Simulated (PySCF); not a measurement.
**C8H12OSi (SMILES [SiH3]c1cc(C2CCC2)co1): density, localisation and related maps**

```xyz
22

Si    3.9726    0.4806    0.3154
C     2.2465   -0.1465   -0.0404
C     0.9977    0.2819    0.3188
C     0.0622   -0.6129   -0.2620
C    -1.4174   -0.5624   -0.1584
C    -2.0878    0.7854   -0.5076
C    -2.8557    0.7439    0.8209
C    -2.0055   -0.4540    1.2664
C     0.8214   -1.5262   -0.9364
O     2.1291   -1.2572   -0.8107
H     4.7309   -0.5593    1.0135
H     4.6388    0.8113   -0.9459
H     3.8387    1.6717    1.1545
H     0.7805    1.1373    0.9266
H    -1.8470   -1.3939   -0.7203
H    -1.3739    1.6043   -0.5652
H    -2.6961    0.7834   -1.4096
H    -3.9086    0.4985    0.6986
H    -2.7748    1.6354    1.4395
H    -1.2536   -0.1939    2.0084
H    -2.5563   -1.3260    1.6127
H     0.5478   -2.3823   -1.5217
```

Geometry: GFN2-xTB.

Level of theory: PBE0/pcSseg-1, SCF density, gas phase, non-relativistic (PySCF).

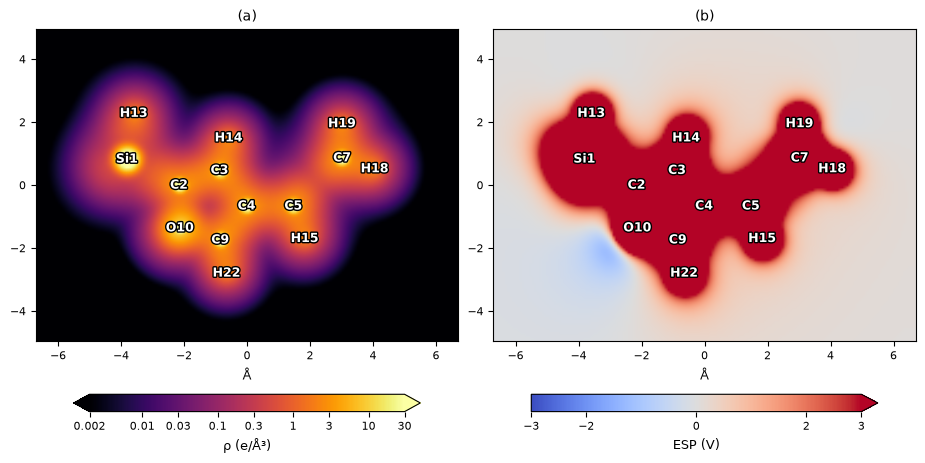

Figure 1. (a) total electron density; (b) electrostatic potential on the plane of atoms C4, C9 and O10.

Question: What does the map show?

Answer: Atoms in the plane: Si, C, O and H.
C–O (1.34 Å): ρ is about 2.4 e/Å³ halfway.
C–C (1.37 Å): ρ at the midpoint is about 2.2 e/Å³.
C–Si (1.87 Å): the density is about 0.95 e/Å³ at the midpoint.
C–H (1.07 Å): ρ at the midpoint is about 2 e/Å³.
C–C (1.42 Å): ρ at the midpoint is about 2 e/Å³.
In this plane, outside the dense part of the molecule, the potential is most negative (−1.2 V) near O10.

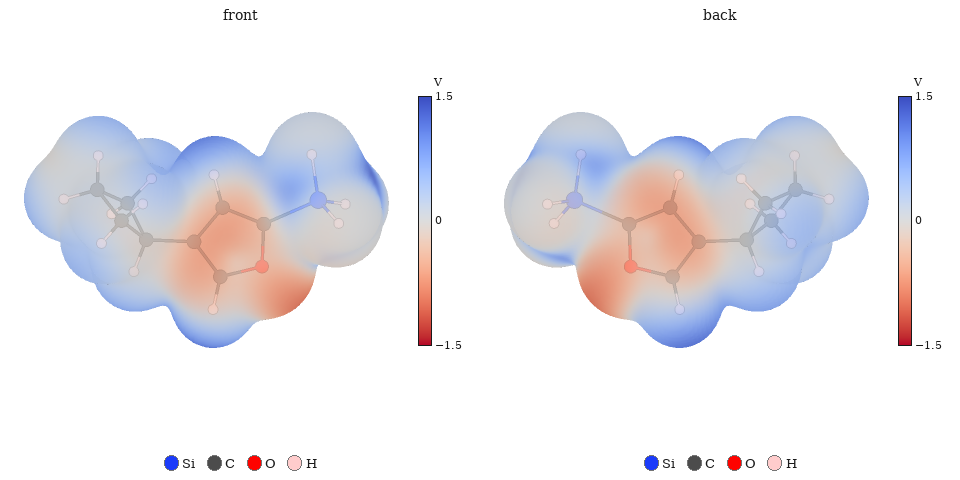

Figure 2. The electrostatic potential painted on the density surface at 0.002 e/bohr³, seen from the front and from behind; red is negative and blue positive.

Question: Where is the surface potential most negative and most positive?

Answer: The most negative region (about −0.9 V) lies over O10, the most positive (about +1.2 V) over Si1 and H22.

Question: What dipole moment does the calculation give?

Answer: Its dipole moment is 1.20 D.

Time and hardware: the PBE0/pcSseg-1 NMR shielding run behind this (22 atoms in its input) took 1.9 min of wall time on one thread of Arm Neoverse N1, with a peak memory of 1 GiB. The host was shared with other jobs, which can slow a run.
